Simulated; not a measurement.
# Zr2CO2 MXene, 4 layers (80 atoms): cheaper and dearer calculations compared, part 3 of 3

Aim: see how far forces, energy and gap of Zr2CO2 MXene, 4 layers (80 atoms) move when the settings change, and what each change costs. A setting counts as converged where the r.m.s. difference of forces stays under 1 % of the r.m.s. force.

Kohn-Sham DFT, PBE+D4, PAW (set soft_2), plane waves.

The cell: 16 C, 32 Zr and 32 O. The cell is under 6 Å thick along two periodic directions.

So far. Step 5 (Γ point alone): Forces differ from the reference by 175 meV/Å r.m.s., 42 % of their size, far over a tolerance of 1 %; the energy by +224 meV/atom and the gap by -0.28 eV. The setting is coarser than the default on purpose. Step 6 (Accuracy high): Forces differ from the reference by 0.004 meV/Å r.m.s., 0.001 % of their size, well within a tolerance of 1 %.

## (8) The reference in detail

The comparisons rest on this run, so its electronic structure is set out here.

Length of the force by element:

```
element  coordination  atoms  mean length of the force (eV/Å)  spread  least   most
      C           all     16                            0.212   0.107  0.066  0.476
      O           all     32                            0.758   0.159  0.425   1.05
     Zr           all     32                            0.794   0.205  0.412   1.24
```

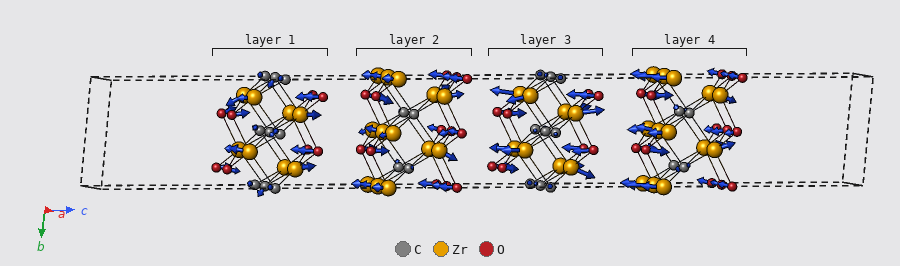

Forces as arrows; the longest in the cell is 1.24 eV/Å. Bonds to atoms that aren't drawn are left out. Some periodic images of atoms are drawn too.

Löwdin charges by element (they lack the spilled electrons, 0.033 e an atom on average):

```
element  coordination  atoms  mean charge (e)  spread   least    most
      C           all     16           -0.923  0.0015  -0.926  -0.921
      O           all     32           -0.649  0.0044  -0.657  -0.642
     Zr           all     32             1.19  0.0067    1.18    1.21
```

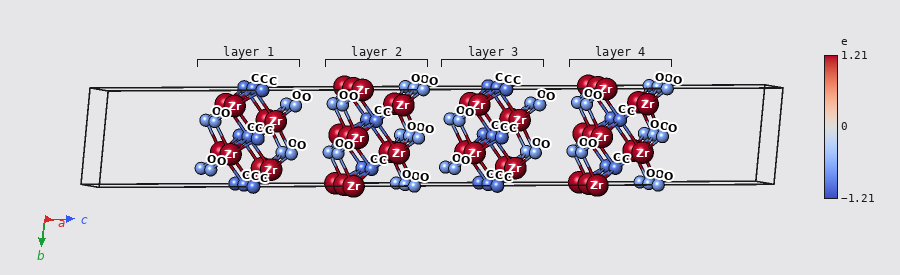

Atoms coloured by Löwdin charge. Bonds to atoms that aren't drawn are left out. Some periodic images of atoms are drawn too.

By region:

| region | atoms | mean length of the force (eV/Å) |
| --- | --- | --- |
| layer 1 | 20 | 0.637 |
| layer 2 | 20 | 0.549 |
| layer 3 | 20 | 0.798 |
| layer 4 | 20 | 0.669 |

States in the cell by windows of 1 eV, zero at the Fermi level; the larger projections on atomic orbitals stand beside the total:

```csv
from (eV),to (eV),total,Zr d,O p,layer 4,layer 3,layer 1,layer 2
-10,-9,24.2,4.7,0.3,7.1,7.3,5.6,4.2
-9,-8,7.8,2.0,0.0,0.9,0.7,2.4,3.8
-8,-6,0.0,0.0,0.0,0.0,0.0,0.0,0.0
-6,-5,8.3,2.5,3.9,2.5,2.1,1.9,1.9
-5,-4,98.8,24.2,63.7,26.6,24.4,24.8,22.7
-4,-3,84.3,14.1,61.3,18.6,21.1,21.0,22.9
-3,-2,29.9,8.8,7.1,8.6,8.2,7.5,5.2
-2,-1,48.1,11.8,12.2,11.7,12.2,11.5,12.1
-1,0,17.9,3.2,5.2,3.4,3.3,4.7,6.3
0,1,4.6,2.7,1.3,1.3,1.4,0.9,0.8
1,2,28.6,22.6,4.2,7.0,6.8,7.2,7.1
2,3,25.7,20.5,2.4,6.7,6.7,6.0,5.6
```

The curve was stored every 0.10 eV, coarse against its broadening of 0.08 eV, so these counts are rough.

With fixed occupations the program's Fermi level is the highest filled level.

Between -26 and -10 eV lie 64 more states.

The stored curve holds about 384 of the 640 electrons; the rest, give or take the few that broadening carries across the Fermi level, lie in deeper levels below its range.

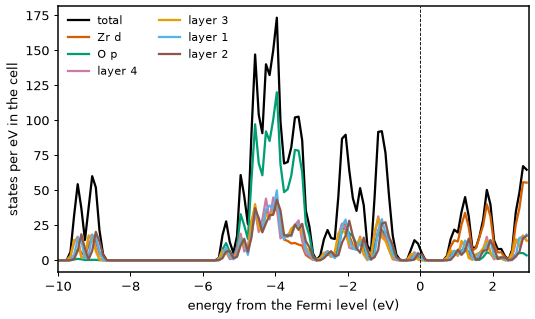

Total and projected density of states, with the broadening of the input.

The levels nearest the highest filled one (over half full), pooled over k-points and spins:

| level less the highest filled one (eV) | occupation |
| --- | --- |
| -0.180 | 2 |
| -0.161 | 2 |
| -0.0975 | 2 |
| -0.076 | 2 |
| -0.0175 | 2 |
| 0 | 2 |
| 0.816 | 0 |
| 0.852 | 0 |
| 0.863 | 0 |
| 0.89 | 0 |
| 0.937 | 0 |
| 0.940 | 0 |

Planar average of the electrostatic potential energy along the normal, with the Fermi level as zero, after a running mean with a triangular window 4 Å wide at its base:

| height (Å) | potential energy (eV) |
| --- | --- |
| 0.0 | 5.42 |
| 1.6 | 5.43 |
| 3.3 | 5.44 |
| 4.8 | 5.10 |
| 6.5 | -2.30 |
| 8.1 | -9.63 |
| 9.8 | -9.07 |
| 11.3 | -7.26 |
| 13.0 | 1.00 |
| 14.6 | -6.59 |
| 16.3 | -8.94 |
| 17.8 | -9.55 |
| 19.5 | -2.42 |
| 21.1 | -1.47 |
| 22.8 | -9.67 |
| 24.4 | -9.14 |
| 26.1 | -7.42 |
| 27.6 | 0.88 |
| 29.3 | -6.48 |
| 30.9 | -9.28 |
| 32.6 | -9.72 |
| 34.1 | -3.37 |
| 35.8 | 4.85 |
| 37.4 | 5.39 |
| 39.1 | 5.41 |
| 40.6 | 5.42 |

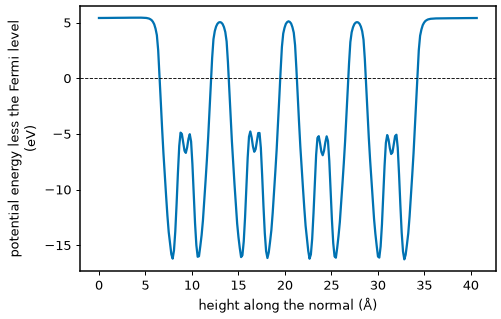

Planar average of the electrostatic potential energy; the dashed line is the Fermi level.

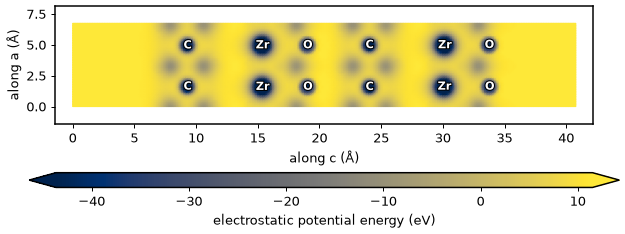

Electrostatic potential energy in the ca plane at fractional y = 0.000, with atoms of C and Zr and O within 0.2 Å of it. With pseudopotentials it is smooth inside the atoms' cores, unlike the true potential. The map starts off the cell's origin, so that atoms lie inside it.

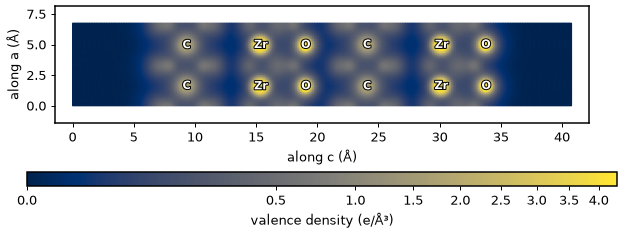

Valence density in the ca plane at fractional y = 0.000, with atoms of C and Zr and O within 0.2 Å of it. It is the smooth field of the valence electrons, not physical close to the nuclei. The map starts off the cell's origin, so that atoms lie inside it. The colour scale is stretched toward low values.

Mean Löwdin charges: C -0.92, O -0.65, Zr +1.19 e (they miss 0.41 % of the electrons, so they add up to more than the cell's charge). The potential stands 5.40 eV above the highest filled level over the upper face and 5.44 eV under the lower one, a reading of the ionisation potential at this level on the run's k-points, but a rough one: there is no dipole correction, and the values are taken inside the vacuum, not at the faces.

## (9) Local order

These statistics describe the geometry on which the runs were made.

Normalised to the volume that the atoms fill. g(r), total and by pair (bins of 0.2 Å):

| r (Å) | total | O-O | O-Zr | O-C | Zr-Zr | Zr-C | C-C |
| --- | --- | --- | --- | --- | --- | --- | --- |
| 2.10 | 2.88 | 0.00 | 9.00 | 0.00 | 0.00 | 0.00 | 0.00 |
| 2.30 | 2.19 | 0.00 | 0.09 | 0.00 | 0.00 | 13.50 | 0.00 |
| 2.50 | 0.24 | 0.00 | 0.00 | 0.00 | 0.00 | 1.50 | 0.00 |
| 2.70 | 0.02 | 0.11 | 0.00 | 0.00 | 0.00 | 0.00 | 0.00 |
| 2.90 | 0.33 | 0.78 | 0.00 | 1.30 | 0.00 | 0.00 | 0.00 |
| 3.10 | 1.28 | 0.00 | 0.00 | 8.00 | 0.00 | 0.00 | 0.00 |
| 3.30 | 3.55 | 7.95 | 0.00 | 0.00 | 11.00 | 0.00 | 13.10 |
| 3.50 | 0.18 | 0.45 | 0.00 | 0.00 | 0.23 | 0.00 | 1.81 |
| 3.70 | 0.34 | 0.00 | 1.05 | 0.00 | 0.00 | 0.00 | 0.00 |
| 3.90 | 0.31 | 0.00 | 0.98 | 0.00 | 0.00 | 0.00 | 0.00 |
| 4.10 | 1.52 | 0.00 | 2.29 | 0.00 | 0.00 | 4.97 | 0.00 |
| 4.30 | 0.52 | 0.88 | 1.19 | 0.00 | 0.00 | 0.00 | 0.00 |
| 4.50 | 0.90 | 1.31 | 0.00 | 4.14 | 0.17 | 0.00 | 0.00 |
| 4.70 | 0.37 | 0.47 | 0.00 | 0.00 | 1.87 | 0.00 | 0.00 |
| 4.90 | 1.03 | 1.03 | 2.71 | 0.00 | 0.00 | 0.00 | 0.00 |
| 5.10 | 0.51 | 0.67 | 0.70 | 0.28 | 0.82 | 0.00 | 0.00 |
| 5.30 | 2.08 | 0.00 | 3.52 | 0.00 | 0.00 | 5.95 | 0.00 |
| 5.50 | 0.44 | 0.00 | 0.66 | 1.41 | 0.00 | 0.00 | 0.00 |
| 5.70 | 0.95 | 0.00 | 0.00 | 5.33 | 0.66 | 0.00 | 0.00 |
| 5.90 | 1.49 | 3.13 | 0.00 | 0.00 | 4.97 | 0.00 | 4.96 |
| 6.10 | 0.52 | 1.15 | 0.00 | 1.16 | 0.57 | 0.38 | 0.00 |
| 6.30 | 0.56 | 0.00 | 1.48 | 0.00 | 0.00 | 0.54 | 0.00 |
| 6.50 | 0.41 | 1.00 | 0.26 | 1.02 | 0.00 | 0.00 | 0.00 |
| 6.70 | 0.82 | 1.85 | 0.24 | 0.00 | 1.85 | 0.00 | 3.69 |
| 6.90 | 1.27 | 1.77 | 1.77 | 0.00 | 0.82 | 1.76 | 0.00 |
| 7.10 | 1.14 | 0.00 | 1.69 | 0.00 | 0.05 | 3.73 | 0.00 |
| 7.30 | 0.94 | 0.79 | 0.79 | 3.49 | 0.00 | 0.00 | 0.00 |
| 7.50 | 0.76 | 0.74 | 0.19 | 1.22 | 2.20 | 0.00 | 0.74 |

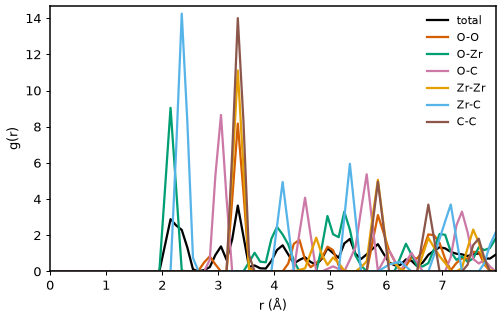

Pair distribution functions, lightly smoothed.

Bonds by pair of elements; cutoffs follow the first minimum of g(r), held within bounds set by covalent radii, and pairs that aren't listed don't count as bonded:

```
pair A-B  cutoff (Å)  bonds  mean length (Å)  spread (Å)  shortest (Å)  B about A  A about B
    O-Zr        2.82     96             2.16       0.015          2.12          3          3
    Zr-C        2.81     96             2.38       0.015          2.35          3          6
```

How many atoms have how many bonded neighbours:

```csv
element,mean,3,6
C,6,0,16
O,3,32,0
Zr,6,0,32
```

With the cutoffs above, all C atoms have 6, all O atoms have 3 and all Zr atoms have 6 bonded neighbours.

A closer look about Zr43, which bears the longest force: 8 atoms, nearest first, numbered in the order of the input, with positions taken from that point.

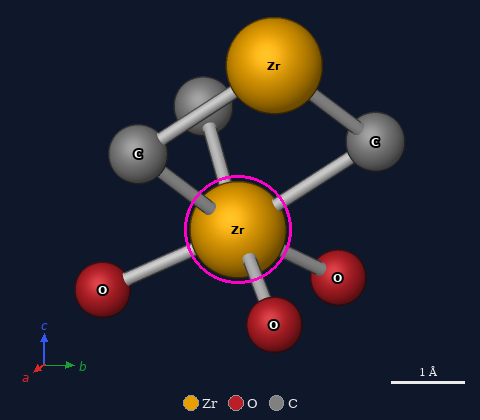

The atoms of the table, within 3.3 Å (arrows a, b, c point along x, y, z); some may hide others; the central atom is ringed.

```csv
atom,x,y,z,distance (Å),bonds,Löwdin charge (e),Fx,Fy,Fz (eV/Å)
Zr43,0.00,0.00,0.00,0.00,6,1.19,-0.03,-0.18,-1.23
O45,-1.68,0.98,-0.95,2.16,3,-0.65,0.04,0.07,0.80
O50,0.00,-1.94,-0.95,2.16,3,-0.65,0.14,0.03,0.87
O55,1.69,0.98,-0.95,2.18,3,-0.65,-0.01,-0.02,0.81
C41,-1.69,-0.96,1.35,2.37,6,-0.92,0.19,-0.04,-0.05
C51,1.71,-0.97,1.35,2.38,6,-0.92,-0.12,-0.05,-0.14
C56,0.01,1.97,1.35,2.39,6,-0.92,-0.02,-0.09,-0.01
Zr52,1.68,0.98,2.70,3.33,6,1.18,0.31,-0.15,1.11
```

The column of bonds counts only the pairs O-Zr within 2.82 Å, Zr-C within 2.81 Å; other neighbours, such as metal atoms beside each other in a compound, aren't counted, and periodic images can show an atom twice.

## (10) Summary of results

- free energy per atom: -1952.0558 eV/atom
- r.m.s. force component: 0.4165 eV/Å
- gap (highest filled to lowest empty level): 0.8158 eV
- potential in mid-vacuum, over the Fermi level: 5.417 eV
- wall time of the 5 DFT runs: 21 min

What this shows: Tightening the reference moves its forces by 0.13 % with a cutoff of 600 eV, 0.49 % with cutting off the images along the normal and 0.001 % with the preset high at the same cutoff, within the tolerance. No finished run tests a denser k-mesh on its own, so convergence there is open. Of the other numerical variants, Γ point alone (42 %) lies over 1 %.

The highest filled and lowest empty levels differ by 0.816 eV on the run's k-points; the mesh holds the band edges only if they fold onto it, so the gap at this level can be narrower or closed, while semilocal functionals tend to narrow gaps against experiment. The potential stands 5.40 eV above the highest filled level over the upper face and 5.44 eV under the lower one, a reading of the ionisation potential at this level on the run's k-points, but a rough one: there is no dipole correction, and the values are taken inside the vacuum, not at the faces. With the cutoffs above, all C atoms have 6, all O atoms have 3 and all Zr atoms have 6 bonded neighbours.

**Limits.** The geometry was built by rule and isn't relaxed at this level: its force components are 0.42 eV/Å r.m.s.

Wall times in the study that this comes from, which may hold more runs than are used here (PBE+D4, Zr2CO2, 80 atoms), all on 4 threads of Arm Neoverse V1, shared host:

| run | k-mesh | cutoff | runs | wall time |
| --- | --- | --- | --- | --- |
| SCF and DOS | 2×2×1 | 420 eV | 3 | 3.1 to 7.8 min each |
| SCF and DOS | 2×2×1 | 600 eV | 1 | 5.6 min |
| SCF and DOS (altered settings) | 1×1×1 | 420 eV | 1 | 42 s |

[Logs are printed without paths, hosts, clocks, repeated set-up lines and the standing remarks that a program may print on its own settings, such as how far it seeks lower states.]

[Hosts, paths, dates, database ids (printed as entryN), source tags and the programs' standing remarks are cut or masked in the printed files.]
